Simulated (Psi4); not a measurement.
# C2H2N2 (SMILES [H]/N=C/C#N) at HF/6-311++G(3df,3pd) (density fitting, sweep point 9)

What is the vertical ionisation energy of C2H2N2 at HF/6-311++G(3df,3pd) (density fitting, sweep point 9)? 

Program for the calculation: Psi4 1.11.

## (1) Starting point

C2H2N2 has 6 atoms, charge 0, and is taken as a singlet. As SMILES, `[H]/N=C/C#N`. The shape is that of a GFN2-xTB optimisation.

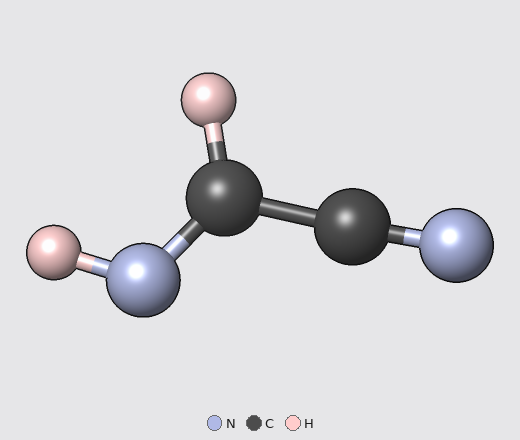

The structure, seen from a chosen angle (nitrogen light blue, carbon dark grey, hydrogen pink).

## (2) The energy at HF/6-311++G(3df,3pd) (density fitting, sweep point 9)

The input, job.dat:

```
memory 1.6 GB

molecule geom {
  0 1
  N      1.30101975    -3.68082744     2.17732354
  C      0.76460209    -1.85828108     1.14368115
  C      0.21384141     0.44996269    -0.12986198
  N     -1.93007178     0.81938525    -1.07674705
  H      1.82991629     1.75893818    -0.15801890
  H     -2.17930776     2.51082241    -1.95635787
  units bohr
  symmetry c1
}

set basis 6-311++G(3df,3pd)
set puream true
set scf_type df

energy_value, wavefunction = energy("scf", return_wfn=True)
print_variables()
```

Run with:

```console
$ psi4 -i job.dat -o job.out -n 1
```

job.out:

```text
[...]
  Running in c1 symmetry.
[...]
  Nuclear repulsion =   90.977759880673560
[...]
  Multiplicity = 1
[...]
  Nalpha       = 14
  Nbeta        = 14
[...]
    Number of basis functions: 192
[...]
   @DF-RHF iter   1:  -185.71807937856090   -1.09125e+00   2.41870e-03 ADIIS/DIIS
[...]
   @DF-RHF iter   9:  -185.82196105494464   -1.96190e-07   6.57931e-07 DIIS
[...]
    Orbital Energies [Eh]
    ---------------------
    Doubly Occupied:
       1A    -15.610497     2A    -15.594195     3A    -11.348017
       4A    -11.287569     5A     -1.278185     6A     -1.235849
       7A     -0.960516     8A     -0.750442     9A     -0.716508
      10A     -0.582456    11A     -0.555962    12A     -0.496111
      13A     -0.477759    14A     -0.455461
[...]
  @DF-RHF Final Energy:  -185.82196105494464
   => Energetics <=
    Nuclear Repulsion Energy =             90.9777598806735597
    One-Electron Energy =                -430.9003383882091498
    Two-Electron Energy =                 154.1006174525909671
    Total Energy =                       -185.8219610549446372
[...]
 Multipole Moments:
 ------------------------------------------------------------------------------------
     Multipole            Electronic (a.u.)      Nuclear  (a.u.)        Total (a.u.)
 ------------------------------------------------------------------------------------
 L = 1.  Multiply by 2.5417464519 to convert [e a0] to [Debye]
 Dipole X            :          0.4738833           -0.2196096            0.2542736
 Dipole Y            :         -1.4625952            3.0868434            1.6242482
 Dipole Z            :          0.8542031           -1.5165124           -0.6623092
 Magnitude           :                                                    1.7724251
[...]
```

Run time: 1.9 s. Hardware: 1 thread of AMD EPYC 9R45 (Zen 5), shared host; peak memory 0.37 GiB.

## (3) The doublet cation

The input, c2h2n2.dat:

```
memory 1.6 GB

molecule system {
  1 2
  N      1.30101975    -3.68082744     2.17732354
  C      0.76460209    -1.85828108     1.14368115
  C      0.21384141     0.44996269    -0.12986198
  N     -1.93007178     0.81938525    -1.07674705
  H      1.82991629     1.75893818    -0.15801890
  H     -2.17930776     2.51082241    -1.95635787
  units bohr
  symmetry c1
}

set globals {
  basis 6-311++G(3df,3pd)
  reference uhf
  puream true
  scf_type df
  maxiter 150
}

energy('hf')
```

Run with:

```console
$ psi4 -n 1 c2h2n2.dat c2h2n2.out
```

c2h2n2.out:

```text
[...]
  Running in c1 symmetry.
[...]
  Nuclear repulsion =   90.977759880673560
[...]
  Multiplicity = 2
[...]
  Nalpha       = 14
  Nbeta        = 13
[...]
    Number of basis functions: 192
[...]
   @DF-UHF iter   1:  -185.29282336203948   -6.65997e-01   2.31740e-03 DIIS/ADIIS
[...]
   @DF-UHF iter  20:  -185.45359007161275   -2.81897e-07   6.51532e-07 DIIS
[...]
   @S^2 Observed:                1.125988546E+00
[...]
    Orbital Energies [Eh]
    ---------------------
    Alpha Occupied:
       1A    -16.017430     2A    -15.813805     3A    -11.640290
       4A    -11.513854     5A     -1.651567     6A     -1.448592
       7A     -1.251270     8A     -1.086062     9A     -1.061522
      10A     -0.914882    11A     -0.897469    12A     -0.773504
      13A     -0.707410    14A     -0.706270
    Alpha Virtual:
      15A     -0.191902    16A     -0.131968    17A     -0.088224
      18A     -0.074207    19A     -0.056743    20A     -0.046436
      21A     -0.021813    22A     -0.015698    23A     -0.008248
      24A     -0.006736    25A      0.015412    26A      0.018896
[...]
  @DF-UHF Final Energy:  -185.45359007161275
   => Energetics <=
    Nuclear Repulsion Energy =             90.9777598806735597
    One-Electron Energy =                -423.0960767014744306
    Two-Electron Energy =                 146.6647267491881337
    Total Energy =                       -185.4535900716127514
  UHF NO Occupations:
  HONO-2 :   12  A 1.9700417
  HONO-1 :   13  A 1.8630632
[...]
 Multipole Moments:
 ------------------------------------------------------------------------------------
     Multipole            Electronic (a.u.)      Nuclear  (a.u.)        Total (a.u.)
 ------------------------------------------------------------------------------------
 L = 1.  Multiply by 2.5417464519 to convert [e a0] to [Debye]
 Dipole X            :         -0.4848653           -0.2196096           -0.7044749
 Dipole Y            :         -0.5318442            3.0868434            2.5549992
 Dipole Z            :          0.0753517           -1.5165124           -1.4411606
 Magnitude           :                                                    3.0168278
[...]
```

Wall time 3.6 s (1 thread of AMD EPYC 9R45 (Zen 5), shared host); peak memory 0.37 GiB.

## (4) Summary of results

At HF/6-311++G(3df,3pd) (density fitting, sweep point 9):

| quantity | value |
| --- | --- |
| singlet C2H2N2: total energy | -185.82196 Eh |
| singlet C2H2N2: dipole moment | 4.51 D |
| singlet C2H2N2: HOMO energy | -12.39 eV |
| singlet C2H2N2: LUMO energy | 0.81 eV |
| singlet C2H2N2: HOMO–LUMO gap | 13.21 eV |
| doublet cation: total energy | -185.45359 Eh |
| doublet cation: HOMO energy (highest over α and β) | -19.22 eV |
| doublet cation: LUMO energy (lowest over α and β) | -7.64 eV |
| doublet cation: ⟨S²⟩ | 1.126 |
| vertical ionisation energy (to the doublet cation) | 10.024 eV |

In words: The vertical ionisation energy comes to 10.02 eV (231 kcal/mol). −ε(HOMO) before ionisation, 12.39 eV, is 2.37 eV above this ionisation energy. ⟨S²⟩ (doublet cation) is 1.13 where a pure doublet has 0.75: the reference is spin-contaminated.
